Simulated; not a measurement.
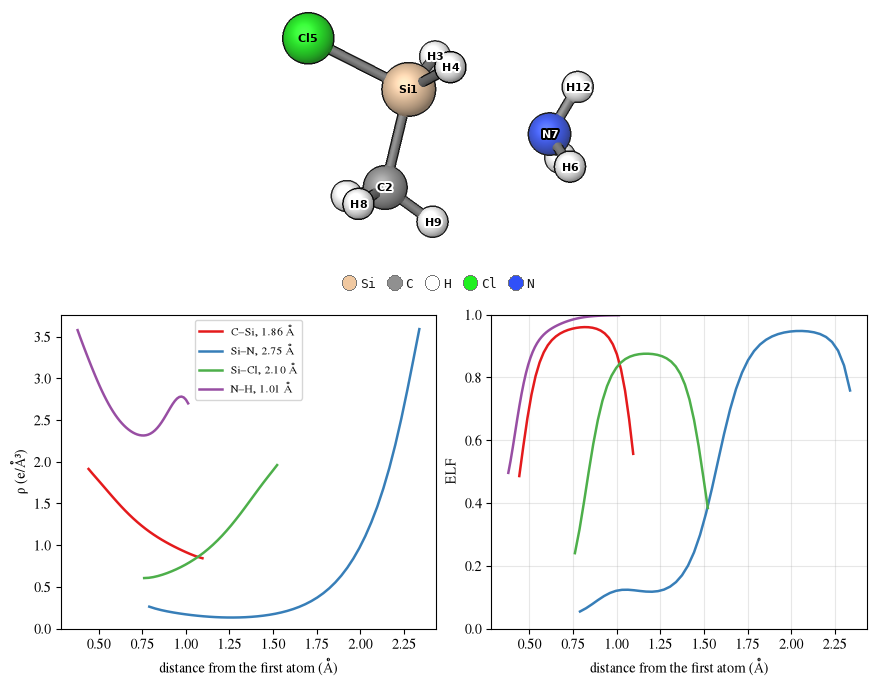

Figure. CH₅ClSi···NH₃. Total electron density and electron localisation function along straight lines between neighbouring atoms. The curves leave out the atomic cores. The structure is drawn too.

The reactant side of a reaction path; geometry: PBE0-D4/def2-TZVP.

Theory: RKS PBE0-D4/def2-TZVPP.

```xyz
12

Si   -1.0856   -0.2142   -0.1014
C     0.1863   -1.4390    0.4961
H    -0.9832    0.1685   -1.5263
H    -1.3514    0.9245    0.8041
Cl   -2.8860   -1.2935   -0.0354
H     1.5060    1.7611    0.5243
N     1.0227    1.5352   -0.3371
H    -0.0763   -1.7708    1.5033
H     1.1929   -1.0229    0.5110
H     0.1741   -2.3175   -0.1530
H     1.7240    1.2837   -1.0237
H     0.5764    2.3848   -0.6619
```

> What can be read from the curves?

C–Si (1.86 Å): ρ at the midpoint is about 0.98 e/Å³; the ELF peaks at about 0.95 between the atoms (a covalent bond).
Si1···N7 (2.75 Å): the density falls to about 0.13 e/Å³ on the way; the ELF is about 0.15 at the midpoint.
Si–Cl (2.10 Å): the density is about 0.83 e/Å³ at the midpoint; the ELF peaks at about 0.90 between the atoms; a polar covalent bond.
N–H (1.01 Å): ρ at the midpoint is about 2.9 e/Å³; the ELF climbs to about 1 towards the hydrogen, as it does in any bond to H; an ordinary covalent bond to hydrogen.

The PBE0-D4/def2-TZVPP run behind this (12 atoms in its input) took 2.5 s (wall time) on 4 threads of Arm Neoverse V2. The command was `dft run in.yaml --threads 4 --pin off --events-out ev --progress --plain --max-ram 9574MiB`. The host was shared, so the time is rough. The program was a development build.
